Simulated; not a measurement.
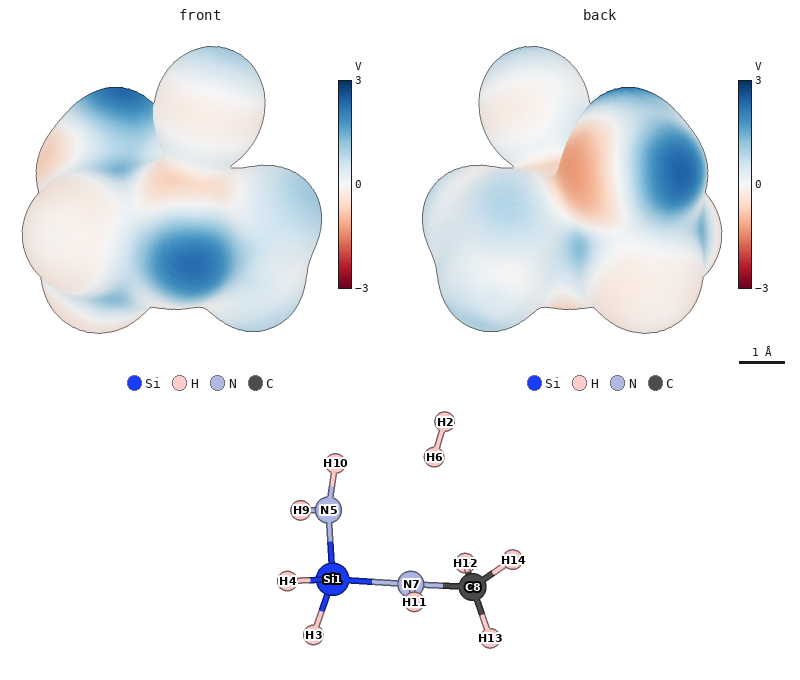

Figure. CH$_{8}$N$_{2}$Si···H$_{2}$. The electrostatic potential painted on the density surface at 0.004 e/bohr³, seen from the front and from behind; the colour scale runs from red (negative) to blue (positive). The bare structure is drawn below in the same view.

The product side of a reaction path; geometry: PBE0-D4/def2-TZVP.

Theory: RKS PBE0-D4/def2-TZVPP.

```xyz
14

Si   -1.3596    0.3321    0.0140
H     1.6468   -1.9299    1.7097
H    -1.9796    1.4820   -0.7100
H    -2.4036   -0.7109    0.2316
N    -0.6904    1.0654    1.4073
H     1.1963   -1.6506    1.1801
N    -0.1299   -0.5144   -0.8229
C     1.0942    0.0794   -1.3139
H    -1.0340    1.9512    1.7369
H    -0.2569    0.5280    2.1396
H    -0.3835   -1.3767   -1.2772
H     1.3350    0.9563   -0.7094
H     1.0285    0.4022   -2.3607
H     1.9366   -0.6141   -1.2252
```

Which sites attract a positive test charge, and which a negative one?

Answer. A positive charge is drawn to the negative regions and a negative charge to the positive ones. The most negative region (about −1.2 V, or −28 kcal/mol for a unit charge) lies over N5, the most positive (about +2.3 V, or +53 kcal/mol for a unit charge) over H9, H10 and H11. N5 is a likely acceptor of a hydrogen bond.

The PBE0-D4/def2-TZVPP run behind this (14 atoms in its input) took 1.7 s of wall time on 8 threads of Arm Neoverse V1. Command: `dft run in.yaml --threads 8 --pin off --events-out ev --progress --plain --max-ram 19148MiB`. The host was shared with other jobs. The program was a development build.
